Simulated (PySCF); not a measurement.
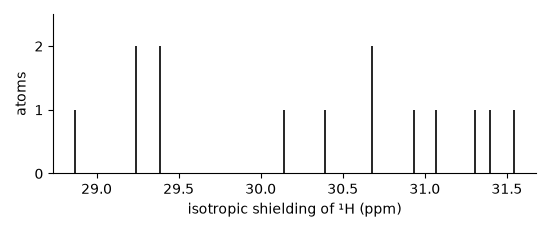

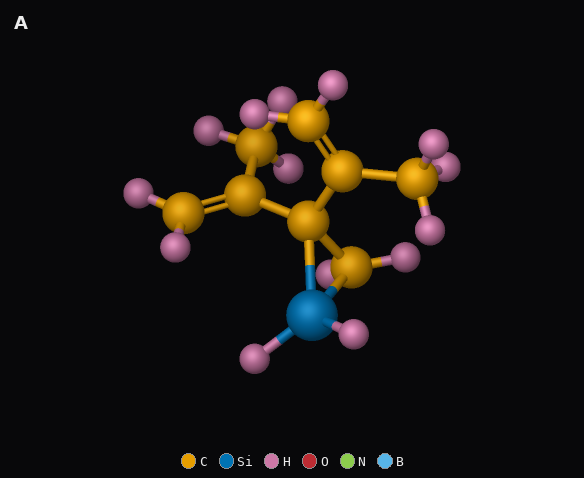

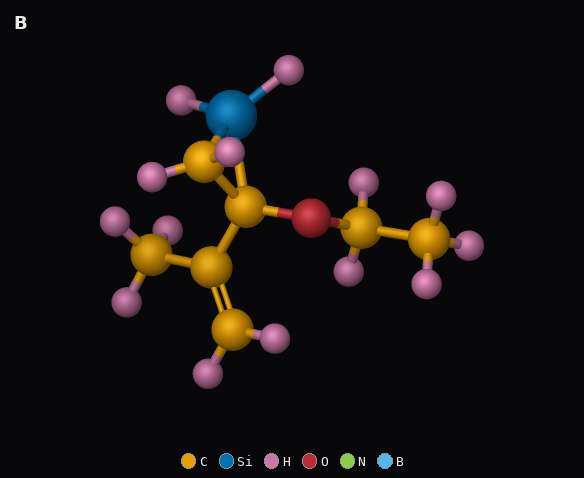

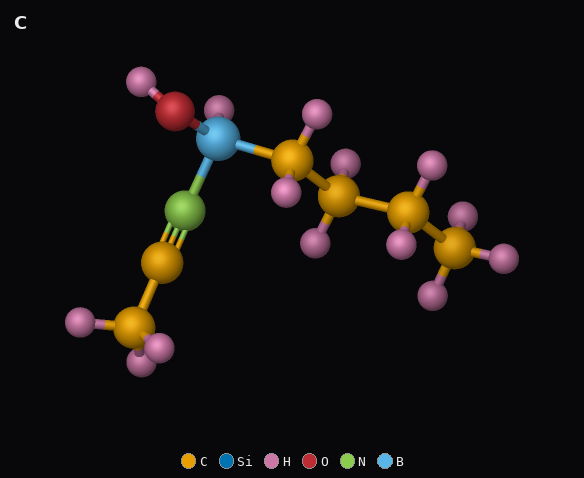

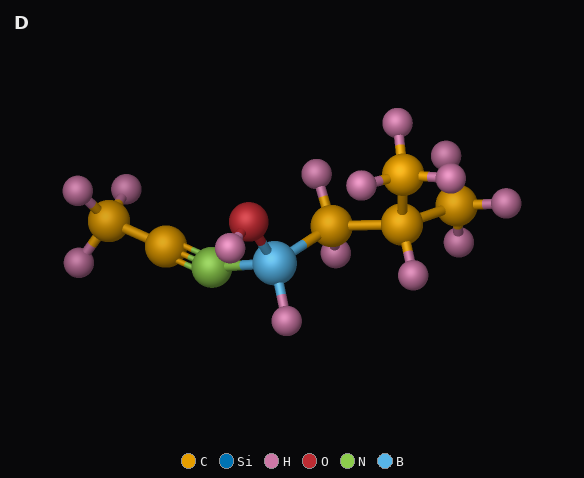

The sticks are computed shieldings of one of the molecules, for one fixed geometry (GFN2-xTB) with near-equal lines merged to their mean. Low shielding means a high chemical shift. Method: GIAO PBE0/pcSseg-1 NMR shielding, non-relativistic, gas phase (PySCF 2.14.0).

**Match the spectrum to a structure.**

D, `CC#[N+][B@H-](O)CC(C)C`. Its 14 H atoms give lines at 28.87, 29.24 (2 atoms), 29.39 (2 atoms), 30.14, 30.39, 30.68 (2 atoms), 30.93, 31.07, 31.30, 31.40, 31.54 ppm.

The geometry is semi-empirical. Around B, Si such bond lengths and angles can be off by a tenth of an ångström or more and by several degrees, and values that hang on the shape move with them.

Time and hardware: 4 timed runs behind this (PBE0/pcSseg-1 NMR shielding; inputs of 23 atoms) took 95 s to 1.7 min of wall time each, on one thread of Arm Neoverse N1. The hosts were shared with other jobs, which can slow a run.
